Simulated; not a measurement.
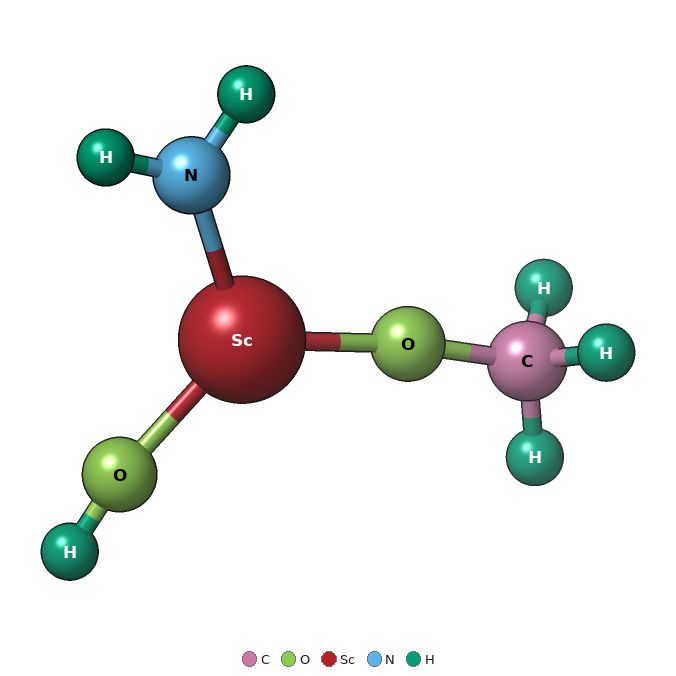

The picture shows the input geometry.

Input file:

```yaml
crystal:
  periodic: [false, false, false]
  atoms:
    - {symbol: C, position_ang: [-1.463839, -1.490590, 1.052281]}
    - {symbol: O, position_ang: [-0.589669, -0.632736, 0.408027]}
    - {symbol: Sc, position_ang: [0.636293, 0.365006, -0.590748]}
    - {symbol: N, position_ang: [0.905755, 2.253276, -0.024597]}
    - {symbol: O, position_ang: [1.630055, -0.237511, -2.065039]}
    - {symbol: H, position_ang: [-2.495315, -1.121683, 0.990236]}
    - {symbol: H, position_ang: [-1.440855, -2.495245, 0.610782]}
    - {symbol: H, position_ang: [-1.209976, -1.586357, 2.115628]}
    - {symbol: H, position_ang: [0.447431, 2.722718, 0.745712]}
    - {symbol: H, position_ang: [1.530617, 2.921316, -0.457656]}
    - {symbol: H, position_ang: [2.049512, -0.698203, -2.784625]}
basis:
  gaussian: {orbitals: "6-31G*"}
hamiltonian: {xc: {name: BLYP}, dispersion: d3bj}
md: {timestep: 1 fs, n_steps: 50, ensemble: nve, temperature: 300, initial_velocities: maxwell_boltzmann, seed: 244}
```

It was started with:

```sh
dft run in.yaml --threads 2 --pin off --events-out ev --progress --plain --max-ram 22528MiB --backend cpu
```

Result (its end):

```
mean field -27419.70581807 eV, -1007.6556030701 hartree, gradient 1.6e-5 eV, S^2 0.000000; 1 other end points of the search recorded, 0 dependent functions left out
the calculation of the forces begins
reference -27419.70626741 eV, -1007.6556195830 hartree; 28, 28 occupied and 80, 80 virtual orbitals, 1312 factors
md step    50: t =    50.00 fs  T =   178.8 K  F+E_penalty+E_count = -27420.07883700 eV  E_kin = 0.208004 eV  conserved = -27419.87083278 eV  (32 SCF iters, 3 dispersion substeps)
Total energy: -27420.07928634 eV, -1007.6693277755 hartree
Atom 0 at    -1.419426    -1.578548     0.977768 Å, force     0.352108     0.325108     0.490273 eV/Å
Atom 1 at    -0.589144    -0.572506     0.423826 Å, force    -0.275392    -0.256448    -0.532374 eV/Å
Atom 2 at     0.632799     0.404718    -0.600119 Å, force    -0.358436     0.119303     0.360968 eV/Å
Atom 3 at     0.901833     2.306462     0.034857 Å, force     0.650138    -0.859212    -1.168673 eV/Å
Atom 4 at     1.577881    -0.354610    -2.047117 Å, force     0.099071     0.055197    -0.007683 eV/Å
Atom 5 at    -2.508438    -1.427226     0.765586 Å, force     0.425384     0.033829    -0.127818 eV/Å
Atom 6 at    -1.118604    -2.607086     0.654913 Å, force    -0.124621     0.344043     0.057625 eV/Å
Atom 7 at    -1.272681    -1.476755     2.072047 Å, force    -0.327278    -0.495434     0.057241 eV/Å
Atom 8 at     0.734937     2.944757     0.777352 Å, force    -0.746512     0.588920     1.350130 eV/Å
Atom 9 at     1.629162     2.808371    -0.479992 Å, force     0.344028     0.061044    -0.513905 eV/Å
Atom 10 at     1.917925    -1.058987    -2.625410 Å, force    -0.038490     0.083652     0.034216 eV/Å
Dipole moment:     0.050577    -0.218314    -0.054169 e Å
```

The run converged.

The calculation behind this (11 atoms in its input) took 1.9 min on 2 threads of AMD EPYC 7R13. The host was shared with other jobs. The program was a development build.
